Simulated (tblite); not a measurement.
# BNH4S2 (SMILES NB(S)S): levels of theory compared

Wanted: a comparison of 3 runs (GFN2-xTB, GFN1-xTB, IPEA1-xTB) of BNH4S2. 

The results are computed with tblite 0.8.0.

2 further runs of the same task are left out: 2 that didn't finish.

**1. Starting point**

The species is BNH4S2 (8 atoms), meant as a singlet with charge 0. SMILES: `NB(S)S`. Geometry: relaxed at GFN2-xTB. This is one conformer, not always the lowest.

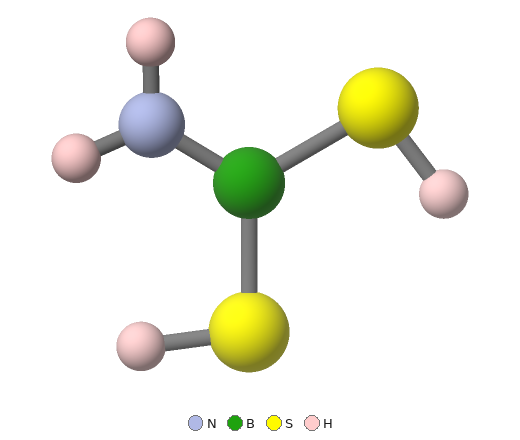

The structure, seen from a chosen angle (nitrogen light blue, boron green, sulfur yellow, hydrogen pink).

**2. A calculation of the kind “dissociation” at GFN2-xTB (run 1)**

xtb_job.py

```python
import json
import numpy as np
from tblite.interface import Calculator

symbols = ["N", "B", "S", "S", "H", "H", "H", "H"]
numbers = np.array([7, 5, 16, 16, 1, 1, 1, 1])
positions = np.array([  # bohr
    [-1.116261, 2.012880, -0.084546],
    [0.430574, -0.108792, -0.031955],
    [3.815092, 0.306608, -0.410392],
    [-0.869463, -3.261724, 0.406291],
    [-3.006743, 1.985856, 0.112269],
    [-0.424357, 3.766961, -0.326582],
    [4.450664, -2.109577, -0.237898],
    [-3.279487, -2.592232, 0.572833],
])

def run(atoms, charge, uhf):
    calculator = Calculator("GFN2-xTB", numbers[atoms], positions[atoms], charge=charge, uhf=uhf)
    calculator.set("verbosity", 0)
    return calculator.singlepoint()

res = run(list(range(len(numbers))), 0, 0)
a, b = [0, 1, 2, 4, 5, 6], [3, 7]  # atoms on either side of the bond
channels = [[0, 1, 0, 1], [1, 0, -1, 0], [-1, 0, 1, 0]]  # charge and unpaired electrons of a, then of b
print(f"whole molecule: E = {res.get('energy'):.8f} Eh")
print("fragment a:", " ".join(symbols[i] for i in a), "  fragment b:", " ".join(symbols[i] for i in b))
de = []
for qa, na, qb, nb in channels:
    ea, eb = run(a, qa, na).get("energy"), run(b, qb, nb).get("energy")
    de.append(float(ea + eb - res.get("energy")))
    print(f"a({qa:+d}, {na}) + b({qb:+d}, {nb}): E(a) = {ea:.6f}, E(b) = {eb:.6f} Eh, snapping energy {de[-1] * 2625.4996:.3f} kJ/mol")
out = {k: np.asarray(res.get(k)).tolist() for k in ("energy", "gradient", "charges", "dipole", "orbital-energies", "orbital-occupations")}
out.update(symbols=symbols, positions=(positions * 0.529177210903).tolist(), snap=de)
json.dump(out, open("results.json", "w"))
```

Launch:

```bash
$ python xtb_job.py
```

What it wrote:

```text
whole molecule: E = -12.74961812 Eh
fragment a: N B S H H H   fragment b: S H
a(+0, 1) + b(+0, 1): E(a) = -8.880107, E(b) = -3.702866 Eh, snapping energy 437.526 kJ/mol
a(+1, 0) + b(-1, 0): E(a) = -8.448917, E(b) = -3.950000 Eh, snapping energy 920.766 kJ/mol
a(-1, 0) + b(+1, 0): E(a) = -9.021102, E(b) = -3.143662 Eh, snapping energy 1535.536 kJ/mol
```

Wall time 0.37 s (1 thread of Intel Xeon at 2.50GHz (Skylake/Cascade Lake), shared host).

**3. A calculation of the kind “dissociation” at GFN1-xTB (run 2)**

calc.py

```python
"""GFN1-xTB bond snapping energies"""
import json
import numpy as np
from tblite.interface import Calculator

symbols = ["N", "B", "S", "S", "H", "H", "H", "H"]
numbers = np.array([7, 5, 16, 16, 1, 1, 1, 1])
positions = np.array([  # bohr
    [-1.116261, 2.012880, -0.084546],
    [0.430574, -0.108792, -0.031955],
    [3.815092, 0.306608, -0.410392],
    [-0.869463, -3.261724, 0.406291],
    [-3.006743, 1.985856, 0.112269],
    [-0.424357, 3.766961, -0.326582],
    [4.450664, -2.109577, -0.237898],
    [-3.279487, -2.592232, 0.572833],
])

def run(atoms, charge, uhf):
    tb = Calculator("GFN1-xTB", numbers[atoms], positions[atoms], charge=charge, uhf=uhf)
    tb.set("verbosity", 0)
    tb.add("spin-polarization", 1.0)
    return tb.singlepoint()

result = run(list(range(len(numbers))), 0, 0)
a, b = [0, 1, 2, 4, 5, 6], [3, 7]  # atoms on either side of the bond
channels = [[0, 1, 0, 1], [1, 0, -1, 0], [-1, 0, 1, 0]]  # charge and unpaired electrons of a, then of b
print(f"whole molecule: E = {result.get('energy'):.8f} Eh")
print("fragment a:", " ".join(symbols[i] for i in a), "  fragment b:", " ".join(symbols[i] for i in b))
de = []
for qa, na, qb, nb in channels:
    ea, eb = run(a, qa, na).get("energy"), run(b, qb, nb).get("energy")
    de.append(float(ea + eb - result.get("energy")))
    print(f"a({qa:+d}, {na}) + b({qb:+d}, {nb}): E(a) = {ea:.6f}, E(b) = {eb:.6f} Eh, snapping energy {de[-1] * 627.5095:.3f} kcal/mol")
out = {k: np.asarray(result.get(k)).tolist() for k in ("energy", "gradient", "charges", "dipole", "orbital-energies", "orbital-occupations")}
out.update(symbols=symbols, positions=(positions * 0.529177210903).tolist(), snap=de)
json.dump(out, open("results.json", "w"))
```

Launch:

```bash
$ python calc.py
```

What it wrote:

```text
whole molecule: E = -14.26180024 Eh
fragment a: N B S H H H   fragment b: S H
a(+0, 1) + b(+0, 1): E(a) = -9.910660, E(b) = -4.161089 Eh, snapping energy 119.259 kcal/mol
a(+1, 0) + b(-1, 0): E(a) = -9.453441, E(b) = -4.374869 Eh, snapping energy 272.019 kcal/mol
a(-1, 0) + b(+1, 0): E(a) = -10.066245, E(b) = -3.492170 Eh, snapping energy 441.381 kcal/mol
```

It took 0.43 s on 1 thread of Intel Xeon at 2.50GHz (Skylake/Cascade Lake), shared host.

**4. A calculation of the kind “dissociation” at IPEA1-xTB (run 3)**

input.xyz

```xyz
8

N     -0.590700     1.065170    -0.044740
B      0.227850    -0.057570    -0.016910
S      2.018860     0.162250    -0.217170
S     -0.460100    -1.726030     0.215000
H     -1.591100     1.050870     0.059410
H     -0.224560     1.993390    -0.172820
H      2.355190    -1.116340    -0.125890
H     -1.735430    -1.371750     0.303130
```

job.py

```python
import json
import numpy as np
from tblite.interface import Calculator
from tblite.interface import symbols_to_numbers

symbols = list(map(str, np.loadtxt("input.xyz", skiprows=2, usecols=0, dtype=str, ndmin=1)))
numbers = np.array(symbols_to_numbers(symbols))
positions = np.loadtxt("input.xyz", skiprows=2, usecols=(1, 2, 3), ndmin=2) / 0.529177210903

def run(atoms, charge, uhf):
    tb = Calculator("IPEA1-xTB", numbers[atoms], positions[atoms], charge=charge, uhf=uhf)
    tb.set("verbosity", 0)
    tb.add("spin-polarization", 1.0)
    return tb.singlepoint()

sp = run(list(range(len(numbers))), 0, 0)
a, b = [0, 1, 2, 3, 4, 5, 6], [7]  # atoms on either side of the bond
channels = [[0, 1, 0, 1], [1, 0, -1, 0]]  # charge and unpaired electrons of a, then of b
print(f"whole molecule: E = {sp.get('energy'):.8f} Eh")
print("fragment a:", " ".join(symbols[i] for i in a), "  fragment b:", " ".join(symbols[i] for i in b))
de = []
for qa, na, qb, nb in channels:
    ea, eb = run(a, qa, na).get("energy"), run(b, qb, nb).get("energy")
    de.append(float(ea + eb - sp.get("energy")))
    print(f"a({qa:+d}, {na}) + b({qb:+d}, {nb}): E(a) = {ea:.6f}, E(b) = {eb:.6f} Eh, snapping energy {de[-1] * 627.5095:.3f} kcal/mol")
out = {k: np.asarray(sp.get(k)).tolist() for k in ("energy", "gradient", "charges", "dipole", "orbital-energies", "orbital-occupations")}
out.update(symbols=symbols, positions=(positions * 0.529177210903).tolist(), snap=de)
json.dump(out, open("results.json", "w"))
```

Launch:

```bash
$ python job.py
```

What it wrote:

```text
whole molecule: E = -15.23946691 Eh
fragment a: N B S S H H H   fragment b: H
a(+0, 1) + b(+0, 1): E(a) = -14.611262, E(b) = -0.422487 Eh, snapping energy 129.090 kcal/mol
a(+1, 0) + b(-1, 0): E(a) = -14.082932, E(b) = -0.620929 Eh, snapping energy 336.098 kcal/mol
```

Run time: 0.35 s. Hardware: 1 thread of Intel Xeon at 2.50GHz (Skylake/Cascade Lake), shared host.

**5. Overview of the runs**

```tsv
run	level	spin polarization	energy (Eh)	dipole moment (D)	HOMO energy (eV)	LUMO energy (eV)	wall time
1	GFN2-xTB	–	-12.749618	3.54	-10.36	-5.51	0.37 s
2	GFN1-xTB	1	-14.261800	2.61	-10.62	-4.94	0.43 s
3	IPEA1-xTB	1	-15.239467	3.11	-11.31	-6.84	0.35 s
```

**6. Results**

```
                       quantity         value
            run 3: total energy  -15.23947 Eh
           run 3: dipole moment        3.11 D
             run 3: HOMO energy     -11.31 eV
             run 3: LUMO energy      -6.84 eV
           run 3: HOMO–LUMO gap       4.46 eV
run 3: largest force on an atom    1.178 eV/Å
```

In words: The dipole moment (its size) runs from 2.61 D (GFN1-xTB) to 3.54 D (GFN2-xTB). The HOMO–LUMO gap runs from 4.46 eV (IPEA1-xTB) to 5.68 eV (GFN1-xTB). Force-field and semi-empirical energies have zeros of their own, so their totals don't compare. All runs together took 1.1 s, the longest 0.43 s.
